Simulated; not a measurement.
Input file:

```
crystal:
  periodic: [false, false, false]
  atoms:
    - { symbol: C, position_ang: [-0.92, 0.5383, 0.9605] }
    - { symbol: "N", position_ang: [0.1323, 0.18, 0.0749] }
    - { symbol: P, position_ang: [1.3393, -0.719, 0.8354] }
    - { symbol: Si, position_ang: [-0.0752, -0.415, -1.5077] }
    - { symbol: F, position_ang: [-1.2117, 0.5404, -2.2206] }
    - { symbol: H, position_ang: [-0.6054, 1.1304, 1.8363] }
    - { symbol: H, position_ang: [-1.6137, 1.2851, 0.4398] }
    - { symbol: H, position_ang: [-1.5289, -0.2566, 1.2763] }
    - { symbol: H, position_ang: [1.69, 0.2004, 1.9367] }
    - { symbol: H, position_ang: [2.4793, -0.3367, 0.0694] }
    - { symbol: H, position_ang: [-0.7391, -1.7886, -1.3935] }
    - { symbol: H, position_ang: [1.1301, -0.4138, -2.2735] }
basis:
  gaussian: { orbitals: def2-SVP }
hamiltonian:
  xc: pbe0
  dispersion: d4
relax:
  f_tol: 0.015
  max_steps: 40
output:
  orbitals: {}
```

Launched as:

```sh
dft run input.yaml --threads 2 --pin off --max-ram 3072MiB --backend cpu --events-out ev --progress --plain --runs-dir out
```

The fields are those of the relaxed geometry.

Method: RKS PBE0-D4/def2-SVP.

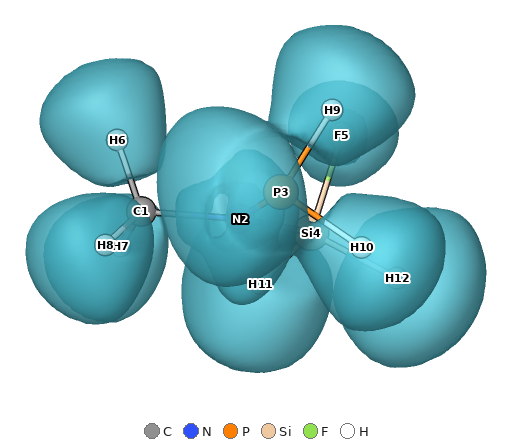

CH$_{7}$FNPSi (SMILES CN(P)[SiH2]F). Isosurface of the electron localisation function at 0.75 (cyan), seen from one side. Only the valence region is drawn (cores and ρ < 0.01 e/Å³ removed).

Question: What do the ELF domains correspond to?

Answer: The surface consists of five regions around hydrogen nuclei, one region on N in which the atom's valence shell and bonds are merged, one region wrapped around F (its lone pairs, merged into a ring or cap) and one joined region spread over several atoms (H, P), in which their bonds and any lone pairs are merged.

Values along some short contacts:
C–N (1.46 Å): the ELF peaks at about 0.95 between the atoms; a shared electron pair. Si–F (1.63 Å): the ELF peaks at about 0.85 in the valence shell of F, 0.6 Å from its nucleus, and is about 0.45 at the midpoint.

Timing: the PBE0-D4/def2-SVP relaxation behind this (12 atoms in its input) took 74 s (wall time) on 2 threads of Arm Neoverse V1, with a peak memory of 0.26 GiB. The host was shared, and the program was a development build.
